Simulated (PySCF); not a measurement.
**Single-point calculation of AcH$_{14}$O$_{7}$ (charge +3)**

The run: single-point calculation of AcH$_{14}$O$_{7}$, charge +3. Method and program: RKS BP86, Ac Stuttgart RSC 1997 with ECP60, O def2-SVP, H def2-SVP; non-relativistic Hamiltonian with a scalar-relativistic core potential; density fitting (PySCF 2.14.0).

It belongs to a series of runs on one base structure; here: finer grid at the relaxed geometry.

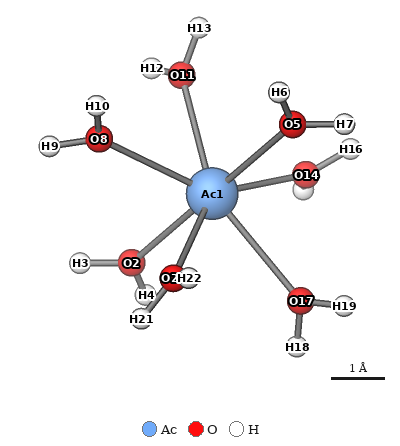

**Figure 1.** The structure (ball-and-stick view, seen at a tilt; atoms are numbered from 1 in the order of the input). Sticks mark near contacts.

### The input
```python
mol = gto.M(atom='''
Ac     0.00001     0.00000     0.00000
O     -0.00138     0.00000     2.62289
H      0.76835     0.00000     3.24026
H     -0.77220     0.00000     3.23888
O     -0.00138    -0.00000    -2.62289
H      0.76835    -0.00000    -3.24026
H     -0.77220    -0.00000    -3.23888
O      2.65895    -0.00000     0.00000
H      3.27474     0.00000     0.76801
H      3.27474    -0.00000    -0.76801
O      0.81537     2.51554    -0.00000
H      0.99021     3.10135     0.77152
H      0.99021     3.10135    -0.77152
O     -2.14485     1.56223    -0.00000
H     -2.62496     1.94492     0.76945
H     -2.62496     1.94492    -0.76945
O     -2.14485    -1.56223     0.00000
H     -2.62496    -1.94492     0.76945
H     -2.62496    -1.94492    -0.76945
O      0.81537    -2.51554     0.00000
H      0.99021    -3.10135     0.77152
H      0.99021    -3.10135    -0.77152''',
    basis={'Ac': 'Stuttgart RSC 1997', 'O': 'def2-SVP', 'H': 'def2-SVP'},
    ecp={'Ac': 'Stuttgart RSC 1997'},
    charge=3, spin=0)
mf = dft.RKS(mol, xc='B88,P86')
mf.grids.atom_grid = (75, 302)  # f atoms: at least (60, 302), unpruned
mf = mf.density_fit()  # Ac AutoAux, O def2-universal-JKFIT, H def2-universal-JKFIT
mf.conv_tol = 1e-09; mf.max_cycle = 55
mf.kernel(dm0)
```

The script is an equivalent of the set-up of the self-consistent field. The run itself was carried out by a driver, which started from the orbitals of the step before it where there was one and computed the further properties.

Run on 4 threads of Arm Neoverse V1, 24 GiB of memory available, shared host.

Run as:
```bash
OMP_NUM_THREADS=4 python <driver script>
```

### The program's output
```
init E= -909.659039371995
  HOMO = -0.686601406493364  LUMO = -0.467118459093258  gap/eV = 5.97244
cycle= 1 E= -909.659039410515  delta_E= -3.85e-08  |g|= 3.3e-05  |ddm|= 0.0444
  HOMO = -0.686600728927056  LUMO = -0.467118696205078  gap/eV = 5.97241
cycle= 2 E= -909.659039410253  delta_E= 2.62e-10  |g|= 4.96e-05  |ddm|= 0.000373
  HOMO = -0.686601079323895  LUMO = -0.467119053900994  gap/eV = 5.97241
cycle= 3 E= -909.659039410675  delta_E= -4.22e-10  |g|= 8.58e-06  |ddm|= 6.78e-05
  HOMO = -0.686601080908866  LUMO = -0.467119244996762  gap/eV = 5.97240
Extra cycle  E= -909.659039410648  delta_E= 2.73e-11  |g|= 1.5e-05  |ddm|= 5.16e-05
converged SCF energy = -909.659039410648
```

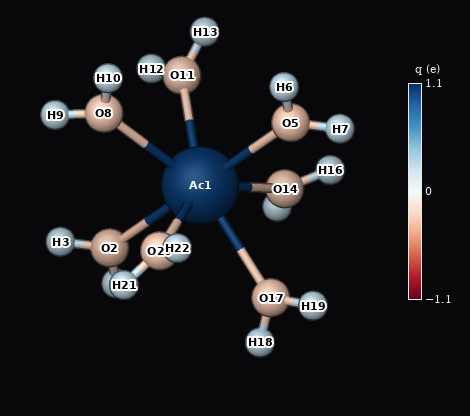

**Figure 2.** Mulliken charges, as the colour of each atom (ball-and-stick view, seen at a tilt; atoms are numbered from 1 in the order of the input). By element: Ac +1.05, O −0.29 to −0.27 and H +0.27 to +0.28 e.

### Results in brief

- outcome: converged
- total energy: −909.659039 hartree
- HOMO: −18.68 eV
- LUMO: −12.71 eV
- largest force (length of the vector): 0.005 eV/Å
- wall time: 24 s (CPU time 97 s)
- peak memory: 5.9 GiB
